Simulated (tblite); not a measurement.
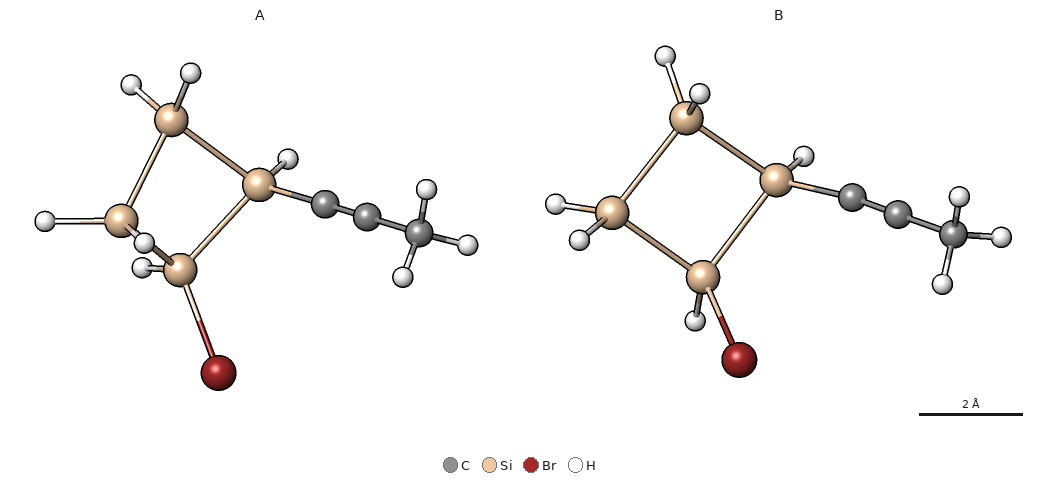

Two geometries of C₃H₉BrSi₄, drawn at one scale. One is the start of a relaxation, the other its converged end. The picture is a ball-and-stick view, seen at a tilt.

Level of theory: GFN2-xTB geometry optimisation, gas phase (tblite). 

Which one is relaxed?

Answer. Structure B is the relaxed one. The largest move after the best rigid fit is that of an H atom, 1.76 Å. Largest moves by element: H 1.76 Å, Br 1.31 Å, Si 0.75 Å, C 0.43 Å. Among the contacts that change: Si–Si 2.278 → 2.380 Å, Br–Si 2.194 → 2.282 Å, Si–Si 2.281 → 2.363 Å, Si–Si 2.296 → 2.367 Å. Bond angles that change, for instance: Br–Si–H 112.6° → 97.7°, Si–Si–H 113.7° → 124.4°, Si–Si–H 112.9° → 123.3°. Among other motions, torsion angles change about Si–Si by about 35°, Si–Si by about 30°. The energy falls by 14.8 kcal/mol in 154 geometry steps. Cost: 4.4 s on 1 thread of Intel(R) Xeon(R) Processor @ 2.70GHz (shared host).
